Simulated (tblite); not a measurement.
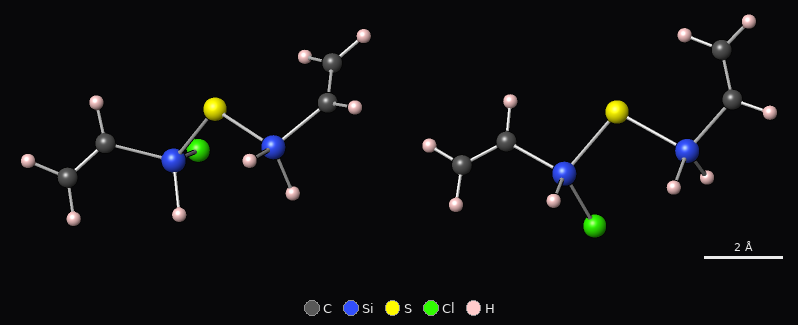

Two geometries of C₄H₉ClSSi₂, drawn at one scale. One is the start of a relaxation, the other its converged end. Style: ball-and-stick. Shown from a free direction.

Theory: tblite 0.8.0, GFN2-xTB geometry optimisation, gas phase. 

Which geometry has the lower energy?

Answer. The right one is the relaxed one. The largest move after the best rigid fit is that of the Cl atom, 2.43 Å. By element the largest moves are Cl 2.43 Å, H 1.71 Å, Si 0.86 Å, C 0.71 Å, S 0.16 Å. Near-neighbour distances that change, for instance: Cl–Si 2.082 → 2.027 Å, C–Si 1.834 → 1.878 Å, C–H 1.116 → 1.079 Å, H–Si 1.488 → 1.457 Å. Bond angles that change, for instance: Si–S–Si 113.2° → 103.7°, C–C–H 115.1° → 122.3°, C–C–Si 118.4° → 125.1°. Among other motions, groups turn about S–Si by about 50°, S–Si by about 40°, C–Si by about 30°. Over 216 geometry steps the energy falls by 0.343 eV. Cost: 4.4 s on 1 thread of Arm Neoverse N1, on a shared host.
